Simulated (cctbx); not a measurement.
# Structure factors of BN: free atoms against the crystal

BN in the hexagonal space group P6₃mc, a = 2.554 Å and c = 4.223 Å. Static structure factors of the conventional cell, from a density by PBE in GPAW (a 550 eV cutoff and 8 × 8 × 5 k-points), are set against those of free spherical atoms at the same places. The geometry is the one relaxed with PBE. The right panel gives the relative changes of the structure factors for X-rays and for electrons, without the weakest reflections.

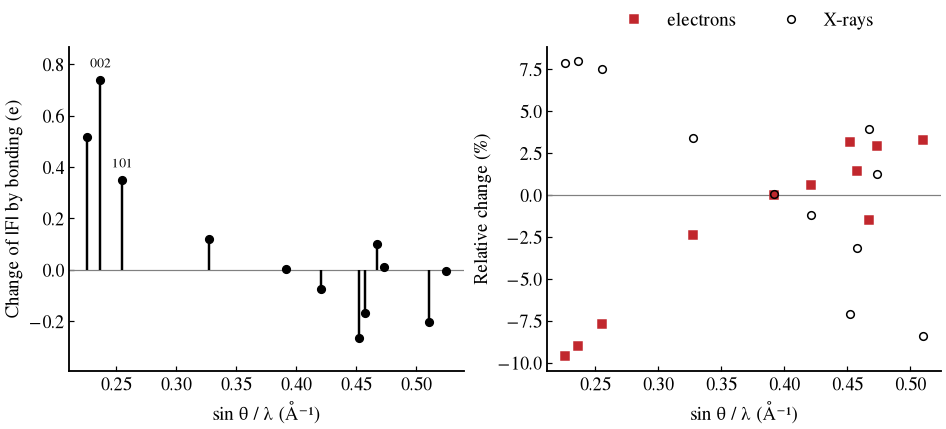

Among the reflections shown the largest change is on 002: |F| goes from 9.28 to 10.02 e, a change of +8.0 %. Past 0.33 Å⁻¹ no reflection shown changes by more than 0.27 e. The outer electrons, which bonding moves, are spread out in space, so they scatter to low angles; the compact cores rule the rest.

```
reflection  d (Å)  free atoms (e)  crystal (e)  change (e)
       100  2.212            6.61         7.13       0.518
       002  2.112            9.28        10.02       0.739
       101  1.959            4.65         5.00       0.350
       102  1.527            3.49         3.61       0.119
       110  1.277            8.30         8.31       0.003
       103  1.188            6.30         6.22      −0.076
       200  1.106            3.72         3.46      −0.265
       112  1.093            5.26         5.10      −0.167
```

Values given without a source come from calculations.

Measured cost of this study's runs, whether or not they are used above (BN), on shared hosts:

| program | run | level | atoms | k-mesh | cutoff | hardware | wall time |
| --- | --- | --- | --- | --- | --- | --- | --- |
| GPAW | SCF and density | PBE | 4 | 8×8×5 | 550 eV | 4 MPI ranks of Arm Neoverse N1 | 9.6 s |
| cctbx | structure factors | – | – | – | – | 1 thread of Arm Neoverse N1 | 0.48 s |

Each time is that of one step. Some steps read the files of earlier runs, which need not all be listed here.
